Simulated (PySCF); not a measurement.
## NMR shielding calculation, with input and output: C₂H₄FO (charge +1)

The run: NMR shielding calculation of C₂H₄FO, charge +1. Method and program: GIAO PBE0/pcSseg-1 NMR shielding, non-relativistic, gas phase (PySCF 2.14.0).

The geometry comes from this level: GFN1-xTB, proton held. Figures and captions count atoms from 1; the log counts them from 0 in places.

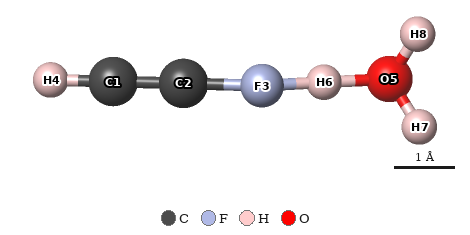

Figure 1. The structure as given in the input (ball-and-stick view, seen on its broad side; atoms are numbered from 1 in the order of the input). Bond lengths as drawn: C–C 1.19 Å, C–F 1.33 Å, C–H 1.06 Å, F–H 1.08 Å and H–O 0.97 to 1.14 Å.

Input:
```
{"job": {"kind": "nmr", "xc": "PBE0", "basis": "pcSseg-1", "pop": false, "iso": false}, "charge": 1, "multiplicity": 1, "parts": [{"atoms": "0-3", "charge": 0, "multiplicity": 1}, {"atoms": "4-7", "charge": 1, "multiplicity": 1}]}
C     -0.563950     0.052690    -0.075730
C      0.511490    -0.081660     0.417680
F      1.712940    -0.215190     0.981230
H     -1.521070     0.171480    -0.513560
O      3.751410    -0.996480     1.389740
H      2.703710    -0.607340     1.167840
H      3.891700    -1.310980     2.294860
H      4.474160    -0.401670     1.141590
```

The first line tells a small driver script what to run in PySCF; the rest is the geometry in Å.

Machine: 1 CPU thread, shared host.

Command:
```bash
OMP_NUM_THREADS=1 python <driver script> task.json out
```

Output:
```
coarse grid: 6824 points
cycle   1  E = -252.8081333324  dE =  9.663e-01  |g| = 6.101e-01  |ddm| = 2.399e+00
cycle   2  E = -252.6601639982  dE =  1.480e-01  |g| = 9.959e-01  |ddm| = 8.753e-01
cycle   3  E = -252.8797164085  dE = -2.196e-01  |g| = 1.783e-01  |ddm| = 6.569e-01
cycle   4  E = -252.8861756365  dE = -6.459e-03  |g| = 6.377e-02  |ddm| = 1.294e-01
cycle   5  E = -252.8869448386  dE = -7.692e-04  |g| = 9.742e-03  |ddm| = 3.829e-02
cycle   6  E = -252.8869608996  dE = -1.606e-05  |g| = 2.466e-03  |ddm| = 7.257e-03
cycle   7  E = -252.8869617657  dE = -8.661e-07  |g| = 8.018e-04  |ddm| = 1.470e-03
final grid: 66720 points
cycle   8  E = -252.9279723710  dE = -3.590e-05  |g| = 4.640e-03  |ddm| = 1.383e-02
cycle   9  E = -252.9279707213  dE =  1.650e-06  |g| = 5.671e-03  |ddm| = 5.396e-03
cycle  10  E = -252.9279759237  dE = -5.202e-06  |g| = 7.160e-04  |ddm| = 3.071e-03
cycle  11  E = -252.9279759921  dE = -6.839e-08  |g| = 4.945e-04  |ddm| = 7.285e-04
cycle  12  E = -252.9279760485  dE = -5.640e-08  |g| = 6.354e-05  |ddm| = 2.970e-04
cycle  13  E = -252.9279760493  dE = -8.413e-10  |g| = 1.211e-05  |ddm| = 4.627e-05
```

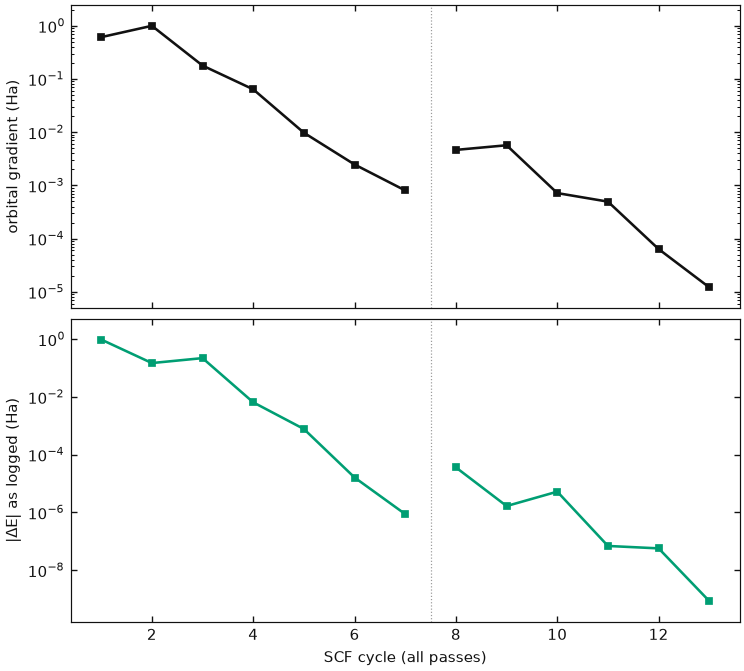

Figure 2. Convergence of the self-consistent field: orbital gradient and size of the energy change against the SCF cycle. The dotted line marks the change from a coarse to the final integration grid. The first 7 cycles use a coarse grid, the final grid takes over at cycle 8, and the field converges after 13 cycles in all.

```
converged SCF energy = -252.9279760493

GIAO shielding tensors (ppm)
atom      isotropic    diamagn.    paramagn.     s11        s22        s33       span
  0 C      161.107     255.151     -94.044    101.289    102.806    279.228    177.939
  1 C       85.048     262.695    -177.648    -16.332    -15.352    286.827    303.159
  2 F      417.151     473.003     -55.852    381.644    384.902    484.909    103.264
  3 H       28.962      29.260      -0.298     23.564     23.566     39.756     16.193
  4 O      298.204     386.520     -88.316    263.843    308.146    322.622     58.780
  5 H       14.022      23.119      -9.097     -4.750     -4.571     51.389     56.138
  6 H       26.252      24.896       1.356     18.683     20.321     39.753     21.070
  7 H       26.255      25.267       0.988     18.685     20.339     39.741     21.055
```

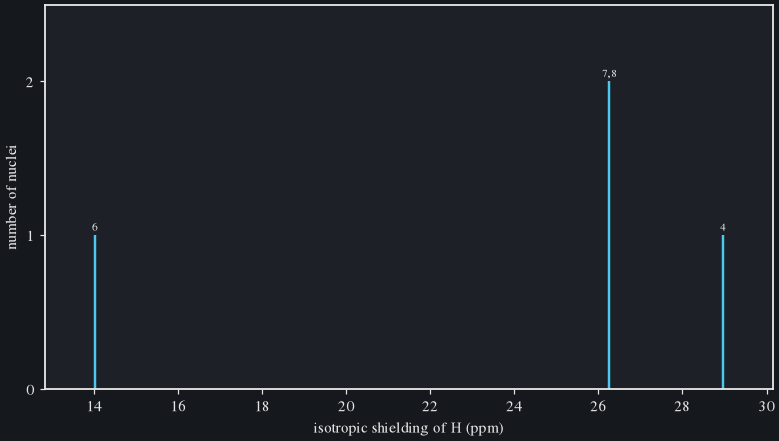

Figure 3. Isotropic shieldings of the hydrogen nuclei in this fixed geometry, labelled by atom number; shielding grows to the right, so chemical shift grows to the left. The least shielded is H6 (14.0 ppm), the most shielded H4 (29.0 ppm).

Summary:

- outcome: converged
- total energy: −252.927976 hartree
- HOMO: −13.60 eV
- LUMO: −5.50 eV
- isotropic shielding, C: 85.0 to 161.1 ppm
- isotropic shielding, F: 417.2 ppm
- isotropic shielding, H: 14.0 to 29.0 ppm
- isotropic shielding, O: 298.2 ppm
- wall time: 4.8 s
- peak memory: 0.4 GiB

Hardware used: one thread of Arm Neoverse N1. The machine was shared with other jobs.
